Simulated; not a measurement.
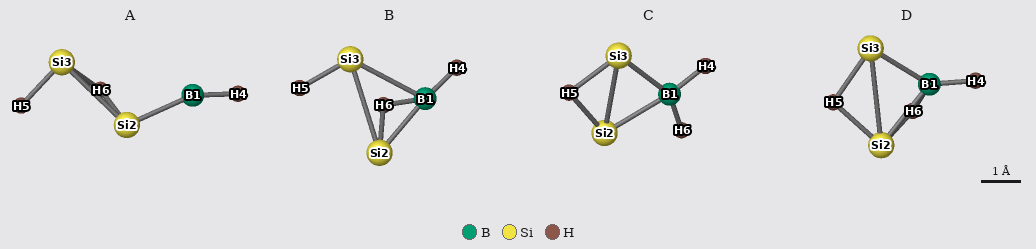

4 geometries from one relaxation of BSi₂H₃, in shuffled order. Style: ball-and-stick. Shown at a tilt.

These are results of RKS PBE0-D4/def2-TZVP, not measurements. Set-up: force threshold 0.005 eV/Å; at most 200 steps.

> Order the frames from highest to lowest energy.

A, B, D, C. They are steps 0, 11, 18, 28, at +58.3 kcal/mol, +33.4 kcal/mol, +11.6 kcal/mol relative to the last. The energy falls by 58.3 kcal/mol in 28 geometry steps. The largest force component goes from 0.45 to 0.0021 eV/Å. H6 moves most after the best rigid fit: 1.93 Å. By element the largest moves are H 1.93 Å, Si 1.28 Å, B 1.07 Å. Near-neighbour distances that change, for instance: B1–Si3 3.528 → 1.957 Å, B1–H6 2.507 → 1.213 Å, Si3–H6 1.865 → 3.078 Å, Si2–H5 2.767 → 1.692 Å. New bonds form: B1–H6 (2.51 → 1.21 Å), B1–Si3 (3.53 → 1.96 Å). Among the angles between lasting bonds that change: B1–Si2–Si3 112.4° → 52.8°, Si2–Si3–H5 88.4° → 45.6°, Si2–B1–H4 158.0° → 171.0°. Among other motions, torsion angles change about Si2–Si3 by about 20°. The run took 93 s on 2 threads of Arm Neoverse N1 (shared host).
